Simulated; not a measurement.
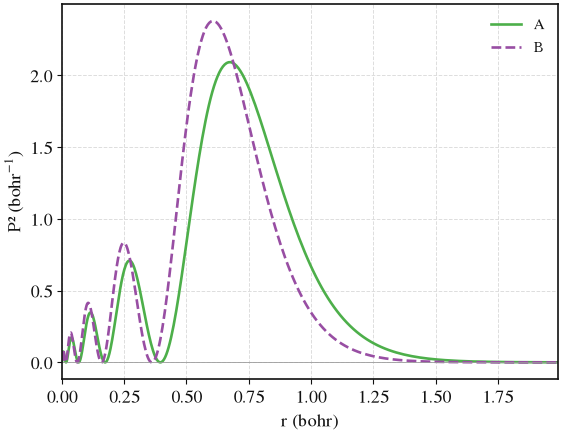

Two nuclei with the same 79 electrons, [Xe] 4f14 5d10 6s1, were computed: Ac¹⁰⁺; Pu¹⁵⁺. Method: Dirac Kohn-Sham, BLYP, spin-unpolarised, spherical densities, finite nucleus; computed with the in-house radial solver.

The plot shows P² of the 5s orbital in both runs (large components where relativistic).

Which curve belongs to which run?

Answer. A is Ac¹⁰⁺ (⟨r⟩ = 0.712 bohr, eigenvalue −390.5 eV); B is Pu¹⁵⁺ (⟨r⟩ = 0.633 bohr, eigenvalue −595.8 eV). The larger nuclear charge pulls the orbital in.

Run times: of two timed runs behind this, the shorter took 0.22 s of wall time and the longer 0.23 s, on one thread (processor not recorded).
